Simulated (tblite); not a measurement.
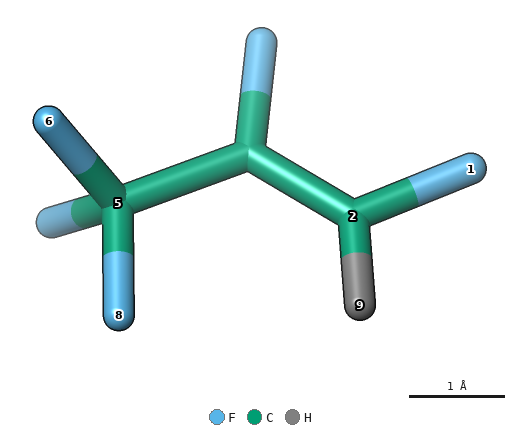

Starting structure of C₃HF₅. A stick model, seen at a tilt.

These are results of tblite, GFN2-xTB geometry optimisation, gas phase, not measurements.

```xyz
9

F     2.5958    0.0546   -0.0842
C     1.3065   -0.3437   -0.2270
C     0.2979    0.4084    0.1798
F     0.5699    1.6271    0.7135
C    -1.1386   -0.0002    0.0540
F    -1.7658   -0.0505    1.2484
F    -1.8428    0.8668   -0.7319
F    -1.2720   -1.2242   -0.5112
H     1.2626   -1.3324   -0.6666
```

> Where does the relaxation end?

After 23 geometry steps the energy has fallen by 9.62 kJ/mol. The largest move after the best rigid fit is that of F4, 0.086 Å. Largest moves by element: F 0.086 Å, H 0.066 Å, C 0.028 Å. Near-neighbour distances that change, for instance: F1–C2 1.357 → 1.322 Å, C5–F7 1.366 → 1.335 Å, C3–F4 1.358 → 1.336 Å, C5–F8 1.355 → 1.339 Å. Among the angles between lasting bonds that change: C2–C3–F4 118.6° → 123.6°, F4–C3–C5 118.0° → 113.4°, C3–C2–H9 127.8° → 123.3°.

Final geometry:

```xyz
9

F     2.5967    0.0201   -0.1032
C     1.3320   -0.3468   -0.2182
C     0.3232    0.4212    0.1768
F     0.4842    1.6297    0.7242
C    -1.1263    0.0080    0.0482
F    -1.7402   -0.0464    1.2323
F    -1.8226    0.8501   -0.7184
F    -1.2306   -1.2067   -0.5059
H     1.1971   -1.3232   -0.6609
```

After the run, drawn alike:

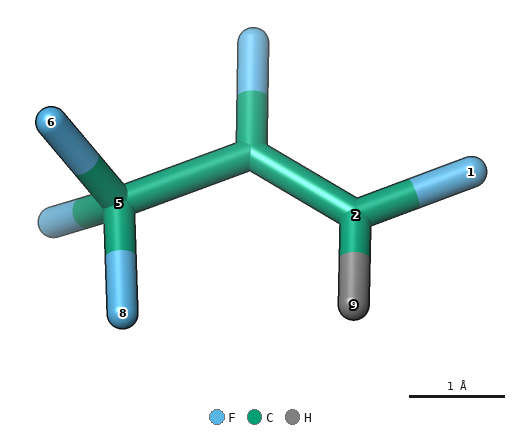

Timing: the GFN2-xTB geometry optimisation behind this (9 atoms in its input) took 0.1 s of wall time on one thread of Arm Neoverse V1, with a peak memory of 0.18 GiB. The host was shared, so the time is rough.
